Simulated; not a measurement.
# GaI₃: crystal structure

GaI₃ in the tetragonal space group P4mm; a = 5.207 Å and c = 6.839 Å. Cell and atoms were relaxed with PBEsol.

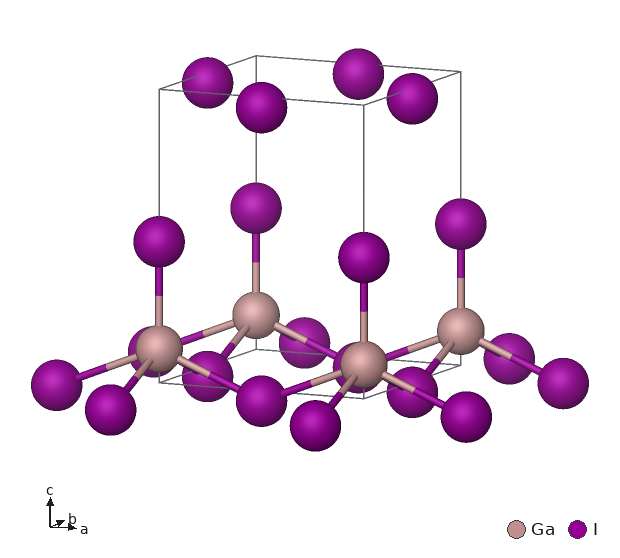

The frame is the conventional cell. Atoms beyond the cell are drawn where they complete the neighbours of those inside.

Each Ga has five I neighbours, one at 2.49 Å and four at 2.80 Å. The bonds drawn link the atoms into layers; none run from one layer to the next.

With 1 formula unit in a cell of 185.4 Å³ the density is 4.03 g/cm³. This arrangement was built for the calculation; it isn't taken from a measured crystal.

Cost of the run (cell relaxation, PBEsol, GaI3, 4 atoms, k-mesh 8×8×6, cutoff 420 eV): 33 s of wall time on 4 threads of Arm Neoverse V2, shared host.
